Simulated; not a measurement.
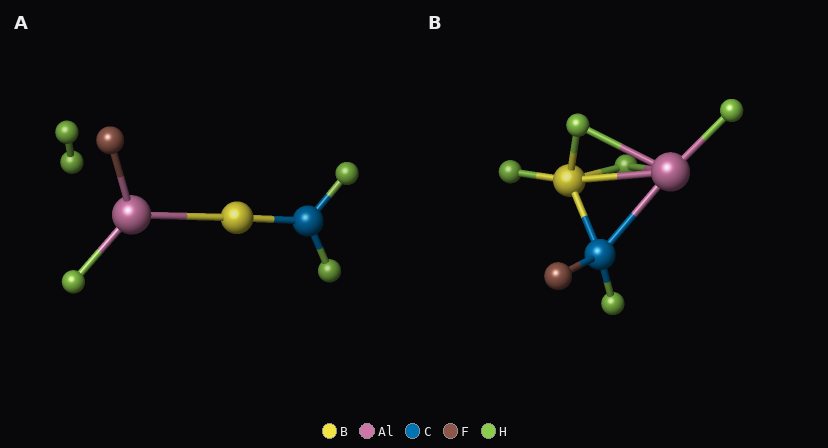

2 stationary structures of one formula. Geometries: PBE-D4/def2-SVP. Electronic energies: PBE-D4/def2-SVP, without zero-point energy. No frequency run is at hand to confirm each as a minimum. Each is one conformer, not always the lowest.

### Which structure is the most stable?

A is lowest; B lies 9.5 kcal/mol above it.

Cost: of two timed runs behind this (inputs of 9 atoms), the shorter took 50 s of wall time and the longer 65 s, on 2 threads of Arm Neoverse V2. The hosts were shared, so the times are rough. The program was a development build.
